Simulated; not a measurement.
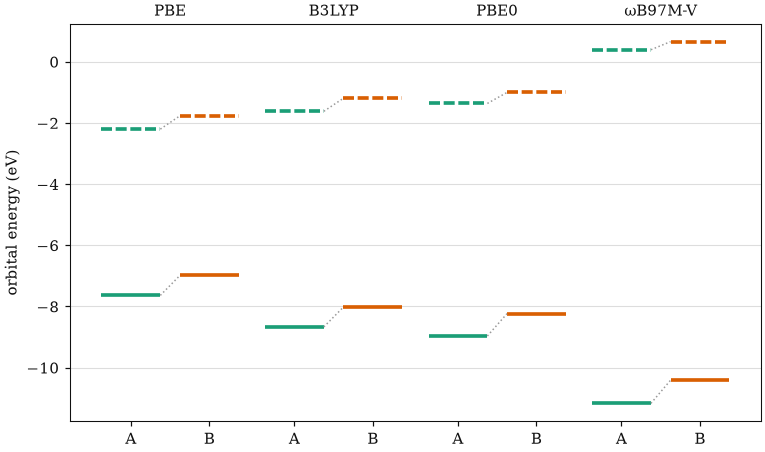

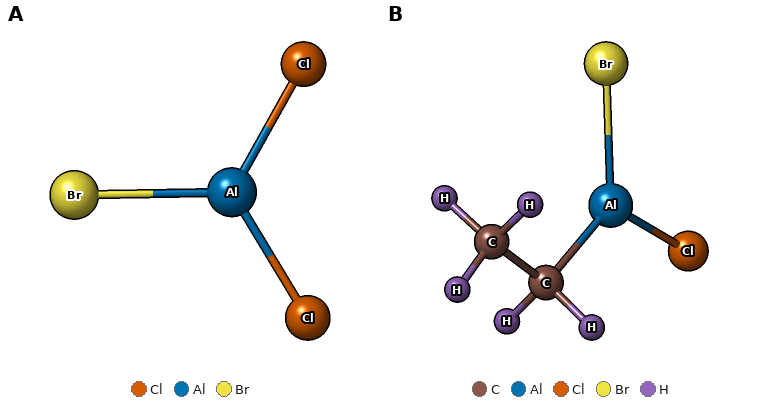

One change: A, AlBrCl₂ (SMILES [Cl][Al]([Cl])[Br]), becomes B, C₂H₅AlBrCl (SMILES C[CH2][Al]([Cl])[Br]). Cl on Al is replaced by C₂H₅. HOMO (solid) and LUMO (dashed) computed in def2-TZVPP at PBE0-D4/def2-TZVP geometries, both minima by their frequencies, gas phase. Empty levels above zero depend strongly on the basis.

What does the change do to HOMO and LUMO?

PBE: the HOMO rises by 0.65 eV, the LUMO rises by 0.44 eV, and the separation goes from 5.44 to 5.22 eV. B3LYP: the HOMO rises by 0.65 eV, the LUMO rises by 0.43 eV, and the separation goes from 7.05 to 6.83 eV. PBE0: the HOMO rises by 0.73 eV, the LUMO rises by 0.36 eV, and the separation goes from 7.60 to 7.23 eV. ωB97M-V: the HOMO rises by 0.76 eV, the LUMO rises by 0.27 eV, and the separation goes from 11.56 to 11.07 eV.

Do the functionals agree on the effect?

They agree on the direction for both levels; the HOMO shift lies between 0.65 and 0.76 eV and the LUMO shift between 0.27 and 0.44 eV, while the separations themselves differ by up to 6.1 eV between functionals.

Caveats: one conformer of each flexible molecule.
